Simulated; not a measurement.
# WO2 monolayer (2H) under uniaxial strain along a, the zigzag direction, with the width clamped, part 2 of 2

Wanted: the shifts of the zone-centre modes of WO2 monolayer (2H) with strain.

DFT LDA, scalar-relativistic, plane waves, PAW; PAW set soft_1.

So far. Step 3 (Tight relaxation): The largest force component left is 0.0032 meV/Å, within the tolerances set.

## Step 4: Modes at rest

The force constants come from the linear response of the density to a displacement.

The modes at rest are the reference of the series.

File input.yaml:

```yaml
crystal:
  lattice:
    - [2.7927259918, 0.0, 0.0]
    - [-1.3963629959, 2.4185716547, 0.0]
    - [0.0, 0.0, 28.7]
  atoms:
    - { symbol: W, position: [0.3333333333, 0.6666666667, 0.3484320557] }
    - { symbol: O, position: [0.6666666667, 0.3333333333, 0.3908042388] }
    - { symbol: O, position: [0.6666666667, 0.3333333333, 0.3060598727] }
  periodic: [true, true, false]
kpoints:
  mp_grid: { grid: [12, 12, 1] }
hamiltonian:
  xc: lda
  pseudopotentials: { kind: paw, paw: { folder: soft_1 }, xc_functional: pbe }
scf:
  occupations: { method: fixed }
output:
  eigenvalues: true
phonons:
  method: dfpt
```

Launch:

```sh
$ dft run input.yaml --threads 4 --pin off --max-ram 16384MiB --backend cpu --events-out ev --progress --plain --runs-dir out
```

Numbers of over 12 decimals in the logs are rounded to 6 here.

Log:

```text
Warning: crystal.symmetry: narrowed to the stabiliser of the run's FFT grids — unitary ops 12 → 6. A phonons.method: dfpt run fills in the rows of the dynamical matrix that it does not solve by its symmetry operations, which is exact only for operations that map its FFT grids onto themselves: filled in by any other, the frequencies could depend on the order in which like atoms are typed, or, by more than the grids' own error, on where the crystal sits among the grids' points. Excluded: 6 operations. The run can therefore solve more perturbations, solve them on more k-points, or both, and cost more. [rest of the remark cut]
[...]
Crystal: 3 atoms, lattice volume = 193.852 Å³
Basis set: ecut = 420 eV, 3827 PW (Γ), exchange–correlation on 40×40×384 points (8 copies of the dense FFT grid, shifted against one another)
Bands: 17, of which v1, the nominal top of the filled ones, is band 13 counted from 1 (12 counted from 0)
Symmetry: 12 space group operations
k-points: 43 of 144 (irreducible under 2 space group operations, time reversal used)
[...]
SCF iter   1: F=—  HF=-11244.330778 eV  |F-HF|=—  |Δ(HF+E_count)|=         —  Δρ=6.69e-2  dr2=9.05e0  ethr=3.10e-3  ⟨swp⟩=7.7  Hψ=5113  notcnv=0  defer=69
[...]
SCF iter  11: F=-11242.164765 eV  HF=-11242.164765 eV  |F-HF|=3.09e-11  |Δ(HF+E_count)|=  1.82e-12  Δρ=9.52e-8  dr2=1.44e-11  ethr=1.00e-12  ⟨swp⟩=20.3  Hψ=7749  notcnv=0
SCF 1 converged in 11 iterations: F = -11242.164765 eV  dr2 = 1.44e-11
[...]
DFPT response loops at Γ: preconditioner auto → none (the input reference at scf.mixing.eps_inf says where Resta's filter doesn't serve); β = 0.50; Broyden in place of MSR1
SCF converged after 11 iterations
Free energy (F): -11242.164765 eV
[...]
Internal energy: -11242.164765 eV  (E = F + TS)
E sigma→0 (E₀):  -11242.164765 eV
Fermi energy:    -6.552356 eV
[...]
--- Band table (eV; the first three rows and the last of 43) ---
  k-point 0: bands = [... 9 lower, -11.2803, -11.2803, -10.2750, -6.5524, -4.5582, -4.5582, -3.5561, -3.5561]
  k-point 1: bands = [... 9 lower, -11.5737, -11.4254, -10.0855, -6.7967, -4.5264, -4.4244, -3.6821, -3.3540]
  k-point 2: bands = [... 9 lower, -12.0896, -11.7891, -9.9084, -7.4771, -4.3976, -4.0628, -3.7767, -2.8387]
  k-point 42: bands = [... 9 lower, -11.7494, -11.5323, -10.1391, -8.8029, -4.1700, -2.4331, -2.2797, -1.3772]
--- Phonons (Γ-DFPT): 6 representative perturbations + reference, on 43 of 144 k-points (Σ response iterations 28) ---
  ASR residual: 1.427e-4 → 0.000e0 eV/Å²; symmetrization residual: 6.456e-6 eV/Å²
  The last average, over the group as it would stand without the narrowing to the FFT grids, took up to 4.328e-7 eV/Å² of the zone centre's force constants
  ASR residual per site (eV/Å²): 3.30e-5 1.43e-4 1.42e-4
  Γ frequencies (cm⁻¹): 0.00 0.00 0.00 501.96 501.96 510.50 510.50 721.22 729.40
  non-analytic LO–TO correction: not included (Born effective charges unavailable; polar crystals: no LO–TO splitting at Γ)
```

It took 23 s on 4 threads of Arm Neoverse V2, shared host; peak memory 0.73 GiB; 88 s of CPU time.

The column dr2 measures how far the density is from self-consistency, as an energy; F and HF (Harris–Foulkes) agree once it is small.

This step gave:

| Property | Result |
| --- | --- |
| sum-rule residual before enforcement | 1.43e-4 eV/Å² |
| point group | -6m2 |
| highest optical mode at the zone centre (no LO-TO term) | 729.4 cm⁻¹ |
| lowest optical zone-centre mode | 502.0 cm⁻¹ |

Without the LO-TO term. Patterns of degenerate modes are one choice out of their space. Modes at Γ, with each element's share of the kinetic energy:

```tsv
mode	frequency (cm⁻¹)	symmetry	W %	O %
1	0.0	acoustic	85	15
2	0.0	acoustic	85	15
3	0.0	acoustic	85	15
4	502.0	E''	0	100
5	502.0	E''	0	100
6	510.5	E'	15	85
7	510.5	E'	15	85
8	721.2	A2''	15	85
9	729.4	A1'	0	100
```

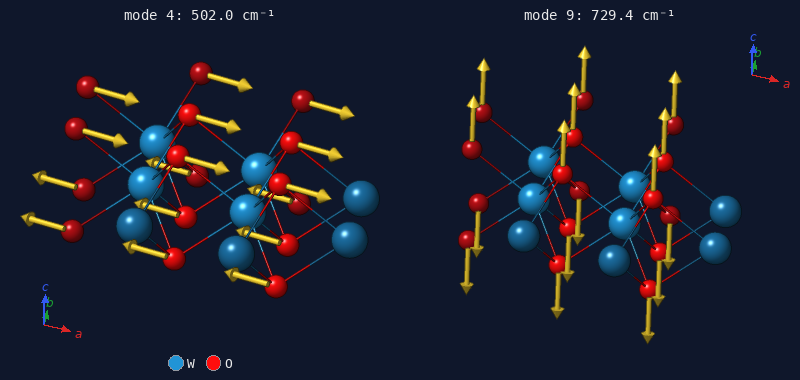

Displacement patterns of modes 4 and 9 at Γ; arrows are exaggerated. 2×2×1 cells are drawn. Some periodic images of atoms are drawn too.

Before it was imposed, the acoustic sum rule was missed by 1.4e-4 eV/Å². Small misses are needed for a sound result but don't prove that mesh and cutoff are converged. The lowest optical mode is real, 502 cm⁻¹.

## Step 5: A member of the series: uniaxial strain of +5 % along a, the zigzag direction, with the width clamped

The cell takes a uniaxial strain of +5 % along a, the zigzag direction, with the width clamped. The cell is held, and the atoms relax in it.

input.yaml, the sections that differ from step 4:

```yaml
crystal:
  lattice:
    - [2.9323622913, 0.0, 0.0]
    - [-1.4661811457, 2.4185716547, 0.0]
    - [0.0, 0.0, 28.7]
  atoms:
    - { symbol: W, position: [0.3324240221, 0.6648480443, 0.3484320557] }
    - { symbol: O, position: [0.6671213222, 0.3342426445, 0.3902744998] }
    - { symbol: O, position: [0.6671213222, 0.3342426445, 0.3065896116] }
  periodic: [true, true, false]
scf:
  occupations: { method: gaussian, width: 0.02 }
output:
  forces: true
  stress: true
  eigenvalues: true
relax:
  adjacent_minimum: "off"
  f_tol: 0.001
  max_steps: 60
# kpoints, hamiltonian: as in step 4
# phonons: removed
```

Log:

```text
[...]
F+E_penalty+E_count = -11242.02991914 eV   max|allowed force component| = 4.626e-4 eV/Å
  cell:  # Å, volume = 203.5441 Å³
    - [2.9323622913, 3.0311013709751726e-11, 0.0]
    - [-1.466181145675, 2.418572, 0.0]
    - [0.0, 0.0, 28.7]
  atoms:
    - { symbol: W, position: [0.332263, 0.664527, 0.3484320557] }
    - { symbol: O, position: [0.667202, 0.334403, 0.390152] }
    - { symbol: O, position: [0.667202, 0.334403, 0.306712] }
[key lines of the parts left out:]
SCF converged after 2 iterations
Free energy (F): -11242.029919 eV
Fermi energy:    -5.909802 eV
P = ½ c Tr σ = -8.2354 N/m
```

Wall time 16 s (4 threads); peak memory 0.5 GiB.

Hardly anything moved in the relaxation; the energy changed by under 0.2 meV an atom.

This step gave:

```
gap on the k-mesh : 0.8071 eV
area per atom     : 2.364 Å²
```

The largest force component left is 0.47 meV/Å.

## Step 6: Zone-centre modes of the member: uniaxial strain of +5 % along a, the zigzag direction, with the width clamped

The zone-centre modes follow for uniaxial strain of +5 % along a, the zigzag direction, with the width clamped.

input.yaml, the sections that differ from step 5:

```yaml
crystal:
  lattice:
    - [2.9323622913, 0.0, 0.0]
    - [-1.4661811457, 2.4185716547, 0.0]
    - [0.0, 0.0, 28.7]
  atoms:
    - { symbol: W, position: [0.3322633522, 0.6645267045, 0.3484320557] }
    - { symbol: O, position: [0.6672016571, 0.3344033144, 0.3901516995] }
    - { symbol: O, position: [0.6672016571, 0.3344033144, 0.3067124119] }
  periodic: [true, true, false]
scf:
  occupations: { method: fixed }
output:
  eigenvalues: true
phonons:
  method: dfpt
# kpoints, hamiltonian: as in step 5
# relax: removed
```

Log:

```text
[...]
Crystal: 3 atoms, lattice volume = 203.544 Å³
Basis set: ecut = 420 eV, 3983 PW (Γ), exchange–correlation on 40×40×384 points (8 copies of the dense FFT grid, shifted against one another)
Bands: 17, of which v1, the nominal top of the filled ones, is band 13 counted from 1 (12 counted from 0)
Symmetry: 4 space group operations
k-points: 43 of 144 (irreducible under 2 space group operations, time reversal used)
[...]
SCF iter   1: F=—  HF=-11244.360342 eV  |F-HF|=—  |Δ(HF+E_count)|=         —  Δρ=6.67e-2  dr2=9.79e0  ethr=3.10e-3  ⟨swp⟩=7.7  Hψ=5077  notcnv=0  defer=70
[...]
SCF iter  11: F=-11242.029885 eV  HF=-11242.029885 eV  |F-HF|=6.73e-11  |Δ(HF+E_count)|=  1.09e-11  Δρ=6.86e-8  dr2=1.59e-11  ethr=1.00e-12  ⟨swp⟩=20.5  Hψ=7572  notcnv=0
SCF 1 converged in 11 iterations: F = -11242.029885 eV  dr2 = 1.59e-11
[...]
SCF converged after 11 iterations
Free energy (F): -11242.029885 eV
[...]
Internal energy: -11242.029885 eV  (E = F + TS)
E sigma→0 (E₀):  -11242.029885 eV
Fermi energy:    -6.313201 eV
[...]
--- Band table (eV; the first three rows and the last of 43) ---
  k-point 0: bands = [... 9 lower, -11.3856, -11.2319, -9.9967, -6.3132, -4.8023, -4.1445, -3.9657, -3.9521]
  k-point 1: bands = [... 9 lower, -11.5404, -11.4523, -9.8568, -6.5569, -4.7780, -4.0136, -3.8071, -3.7381]
  k-point 2: bands = [... 9 lower, -11.9252, -11.8904, -9.7044, -7.2241, -4.6707, -3.9892, -3.7553, -3.1959]
  k-point 42: bands = [... 9 lower, -11.6089, -11.4414, -9.9768, -8.6077, -4.7172, -2.7390, -2.7137, -1.5977]
[...]
ASR residual: 1.484e-4 → 0.000e0 eV/Å²; symmetrization residual: 6.494e-6 eV/Å²
[...]
ASR residual per site (eV/Å²): 1.48e-4 4.35e-5 4.30e-5
  Γ frequencies (cm⁻¹): 0.00 0.00 0.00 458.40 461.71 479.82 489.18 685.73 722.62
[...]
```

Run time: 31 s. Hardware: 4 threads; peak memory 0.75 GiB; 1.9 min of CPU time.

Numbers from this step:

```yaml
sum_rule_residual_before_enforcement: 1.48e-4 eV/Å²
point_group: mm2
highest_optical_mode_at_the_zone_centre_no_lo_to_term: 722.6 cm⁻¹
lowest_optical_zone_centre_mode: 458.4 cm⁻¹
```

Without the LO-TO term. Patterns of degenerate modes are one choice out of their space. The modes at Γ (shares of kinetic energy by element, %):

```tsv
mode	frequency (cm⁻¹)	symmetry	W %	O %
1	0.0	acoustic	85	15
2	0.0	acoustic	85	15
3	0.0	acoustic	85	15
4	458.4	B2	15	85
5	461.7	A2	0	100
6	479.8	B1	0	100
7	489.2	A1	15	85
8	685.7	B1	15	85
9	722.6	A1	0	100
```

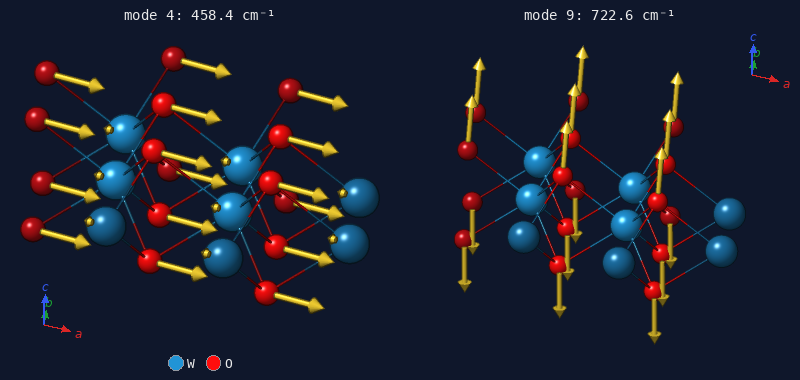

Displacement patterns of modes 4 and 9 at Γ; arrows are exaggerated. 2×2×1 cells are drawn. Some periodic images of atoms are drawn too.

The lowest optical mode is real, 458 cm⁻¹, and the highest lies at 722.6 cm⁻¹.

## Step 7: Relaxation of a member: uniaxial strain of -3 % along a, the zigzag direction, with the width clamped

The cell takes a uniaxial strain of -3 % along a, the zigzag direction, with the width clamped. The cell is held, and the atoms relax in it.

input.yaml, the sections that differ from step 6:

```yaml
crystal:
  lattice:
    - [2.7089442121, 0.0, 0.0]
    - [-1.354472106, 2.4185716547, 0.0]
    - [0.0, 0.0, 28.7]
  atoms:
    - { symbol: W, position: [0.3339253341, 0.6678506681, 0.3484320557] }
    - { symbol: O, position: [0.6663706663, 0.3327413326, 0.391092182] }
    - { symbol: O, position: [0.6663706663, 0.3327413326, 0.3057719294] }
  periodic: [true, true, false]
scf:
  occupations: { method: gaussian, width: 0.02 }
output:
  forces: true
  stress: true
  eigenvalues: true
relax:
  adjacent_minimum: "off"
  f_tol: 0.001
  max_steps: 60
# kpoints, hamiltonian: as in step 6
# phonons: removed
```

Log:

```text
[...]
Crystal: 3 atoms, lattice volume = 188.036 Å³
Basis set: ecut = 420 eV, 3719 PW (Γ)
Bands: 17, of which v1, the nominal top of the filled ones, is band 13 counted from 1 (12 counted from 0)
Symmetry: 4 space group operations
[...]
k-points: 43 of 144 (time reversal used)
[...]
--- Relaxed structure (5 steps of the walk, 5 accepted, 0 SCFs on fresh bases) ---
  F+E_penalty+E_count = -11242.10691104 eV   max|allowed force component| = 5.013e-5 eV/Å
  cell:  # Å, volume = 188.0360 Å³
    - [2.7089442121, -2.8001487725421547e-11, 0.0]
    - [-1.354472106025, 2.418572, 0.0]
    - [0.0, 0.0, 28.7]
  atoms:
    - { symbol: W, position: [0.334251, 0.668501, 0.348432] }
    - { symbol: O, position: [0.666208, 0.332416, 0.391242] }
    - { symbol: O, position: [0.666208, 0.332416, 0.305622] }
[key lines of the parts left out:]
SCF converged after 3 iterations
Free energy (F): -11242.106911 eV
Fermi energy:    -5.823376 eV
P = ½ c Tr σ = 6.2555 N/m
```

Wall time 15 s (4 threads); peak memory 0.48 GiB; 56 s of CPU time.

The steps of the relaxation:

```tsv
step	energy less that of the first step (eV)	largest force component (eV/Å)
1	0.0000	0.1391
2	-0.0007	0.0266
3	-0.0007	0.0120
4	-0.0007	0.0000
5	-0.0007	0.0001
```

The run keeps the 4 symmetry operations that it works with, so distortions that break them were not tested.

This step gave:

- gap on the k-mesh: 1.871 eV
- area per atom: 2.184 Å²

The largest force component left is 0.051 meV/Å.

## Step 8: Zone-centre modes of the member: uniaxial strain of -3 % along a, the zigzag direction, with the width clamped

The zone-centre modes follow for uniaxial strain of -3 % along a, the zigzag direction, with the width clamped.

input.yaml, the sections that differ from step 7:

```yaml
crystal:
  lattice:
    - [2.7089442121, 0.0, 0.0]
    - [-1.354472106, 2.4185716547, 0.0]
    - [0.0, 0.0, 28.7]
  atoms:
    - { symbol: W, position: [0.334250557, 0.668501114, 0.3484320557] }
    - { symbol: O, position: [0.6662080548, 0.3324161097, 0.3912416971] }
    - { symbol: O, position: [0.6662080548, 0.3324161097, 0.3056224143] }
  periodic: [true, true, false]
scf:
  occupations: { method: fixed }
output:
  eigenvalues: true
phonons:
  method: dfpt
# kpoints, hamiltonian: as in step 7
# relax: removed
```

Log:

```text
[...]
Crystal: 3 atoms, lattice volume = 188.036 Å³
Basis set: ecut = 420 eV, 3719 PW (Γ), exchange–correlation on 40×40×384 points (8 copies of the dense FFT grid, shifted against one another)
Bands: 17, of which v1, the nominal top of the filled ones, is band 13 counted from 1 (12 counted from 0)
Symmetry: 4 space group operations
[...]
k-point 2: bands = [... 9 lower, -12.0250, -11.6295, -10.0210, -7.6873, -4.3056, -4.1977, -3.6255, -2.6072]
  k-point 42: bands = [... 9 lower, -11.9410, -11.4723, -10.2279, -8.9184, -3.9353, -2.3206, -1.8408, -1.2763]
[...]
ASR residual: 1.896e-4 → 0.000e0 eV/Å²; symmetrization residual: 5.995e-6 eV/Å²
[...]
ASR residual per site (eV/Å²): 7.87e-5 1.87e-4 1.90e-4
  Γ frequencies (cm⁻¹): 0.00 0.00 0.00 509.80 520.49 521.95 537.26 734.86 744.39
[...]
[key lines of the parts left out:]
SCF converged after 10 iterations
Free energy (F): -11242.106878 eV
Fermi energy:    -6.758881 eV
```

Elapsed: 29 s, on 4 threads; peak memory 0.72 GiB.

This step gave:

```yaml
sum_rule_residual_before_enforcement: 1.90e-4 eV/Å²
highest_optical_mode_at_the_zone_centre_no_lo_to_term: 744.4 cm⁻¹
lowest_optical_zone_centre_mode: 509.8 cm⁻¹
```

Without the LO-TO term. Patterns of degenerate modes are one choice out of their space. The modes at Γ (shares of kinetic energy by element, %):

```tsv
mode	frequency (cm⁻¹)	symmetry	W %	O %
1	0.0	acoustic	85	15
2	0.0	acoustic	85	15
3	0.0	acoustic	85	15
4	509.8	B1	0	100
5	520.5	A1	15	85
6	522.0	A2	0	100
7	537.3	B2	15	85
8	734.9	A1	0	100
9	744.4	B1	15	85
```

The lowest optical mode is real, 510 cm⁻¹, and the highest lies at 744.4 cm⁻¹.

For the highest optical mode at the zone centre (no LO-TO term), step 4 gave 729 cm⁻¹; this run, with strain -3 %, gives 744 cm⁻¹ (+2 %).

## Step 9: All members side by side

The members are set side by side, also those not shown above.

Energies are extrapolated to zero smearing, and E0 is that at rest; the cell is clamped and the atoms are relaxed. State of the crystal along the series:

```tsv
strain (%)	E - E0 (meV/atom)	gap on mesh (eV)
-3	19.3	1.871
-2	8.391	1.707
-1	2.05	1.553
0	0	1.409
1	1.967	1.273
2	7.675	1.145
3	16.92	1.026
4	29.41	0.9131
5	44.96	0.8071
```

Optical modes are counted from below at rest and tracked from member to member by their patterns, and modes that stay within 0.3 cm⁻¹ of each other stand once; labels, where given, are those at rest, then, where named, those of the strained cell; the cell is clamped and the atoms are relaxed. Optical modes along the series:

```tsv
strain (%)	optical mode 1 E'' to A2 single part (cm⁻¹)	optical mode 2 E'' single part (cm⁻¹)	optical mode 3 E' single part (cm⁻¹)	optical mode 4 E' to A1 single part (cm⁻¹)	optical mode 5 A2'' (cm⁻¹)	optical mode 6 A1' to A1 (cm⁻¹)
-3	522	509.8	537.3	520.5	744.4	734.9
-2	515.6	507.6	528.8	517.4	736.6	732.9
-1	509	505	519.8	514.1	728.9	731.1
0	502	502	510.5	510.5	721.2	729.4
1	494.6	498.4	500.8	506.7	713.7	727.8
2	486.9	494.4	490.7	502.6	706.4	726.4
3	478.8	490	480.2	498.3	699.2	725
4	470.4	485.1	469.5	493.9	692.3	723.7
5	461.7	479.8	458.4	489.2	685.7	722.6
```

Value and slope at zero strain of a cubic (a lower polynomial where under five rows exist) through the rows within 2 % of rest. Slopes at rest:

```tsv
mode	frequency (cm⁻¹)	shift per percent of strain (cm⁻¹)
optical mode 1 E'' to A2 single part	502	-7.2
optical mode 2 E'' single part	502	-3.31
optical mode 3 E' single part	510.5	-9.54
optical mode 4 E' to A1 single part	510.5	-3.72
optical mode 5 A2''	721.2	-7.6
optical mode 6 A1' to A1	729.4	-1.65
```

## Step 10: Results

| Quantity | Value |
| --- | --- |
| members | 9 |
| highest optical mode at the zone centre (no LO-TO term), at rest | 729.4 cm⁻¹ |
| optical mode 3 E' single part, shift per percent | -9.54 cm⁻¹ |
| optical mode 4 E' to A1 single part, shift per percent | -3.72 cm⁻¹ |
| optical mode 5 A2'', shift per percent | -7.60 cm⁻¹ |
| optical mode 6 A1' to A1, shift per percent | -1.65 cm⁻¹ |

What this shows: The strain lowers the symmetry: the level at 510.5 cm⁻¹ splits, into 458.4 and 489.2 cm⁻¹ at +5 %. The fastest shift in the table of slopes is -9.5 cm⁻¹ for each percent (optical mode 3 E' single part). The width is clamped, so the contraction across the strain that a free sheet shows is left out. These are harmonic frequencies at zero temperature: anharmonic shifts, linewidths and thermal expansion are left out. Spin-orbit coupling is left out, which can matter for the heavy elements here. The starting cell was built on a prototype and not taken from a measurement. The PAW files were made for PBE; the program adapts parts of them to the functional of the run, but their partial waves stay those of PBE, an approximation that was not tested in this session. Only the zone centre was solved, so an instability at another wavevector cannot show here. In a sheet the LO-TO splitting vanishes at the zone centre, so no such term is missing here.

[Logs are printed without paths, hosts, clocks, repeated set-up lines and the standing remarks that a program may print on its own settings, such as how far it seeks lower states.]

[Hosts, paths, dates, database ids (printed as entryN), source tags and the programs' standing remarks are cut or masked in the printed files.]
